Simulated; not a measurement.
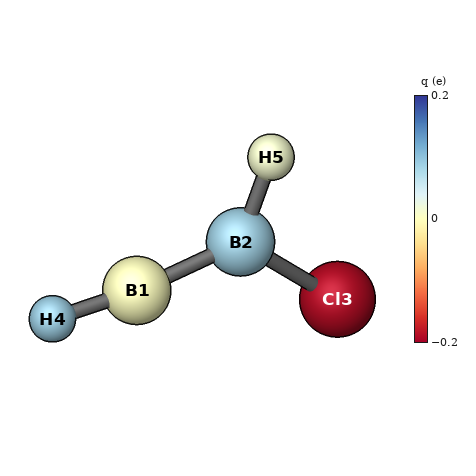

Atoms are coloured by their Mulliken charges. Charge 0, doublet. Geometry: atoms displaced at random (about 0.03 Å) from a stationary point of GFN2-xTB. Properties computed with UKS r2SCAN-D4/def2-TZVPP.

List the Mulliken charges.

```json
{"atom": "B1", "value (e)": "0.00"}
{"atom": "B2", "value (e)": "0.08"}
{"atom": "Cl3", "value (e)": "−0.19"}
{"atom": "H4", "value (e)": "0.09"}
{"atom": "H5", "value (e)": "0.01"}
```

Mulliken values depend strongly on the basis set and can even reverse the polarity of a bond.

Cost: the r2SCAN-D4/def2-TZVPP run behind this (5 atoms in its input) took 2 s on 4 threads (processor not recorded). The program was a development build.
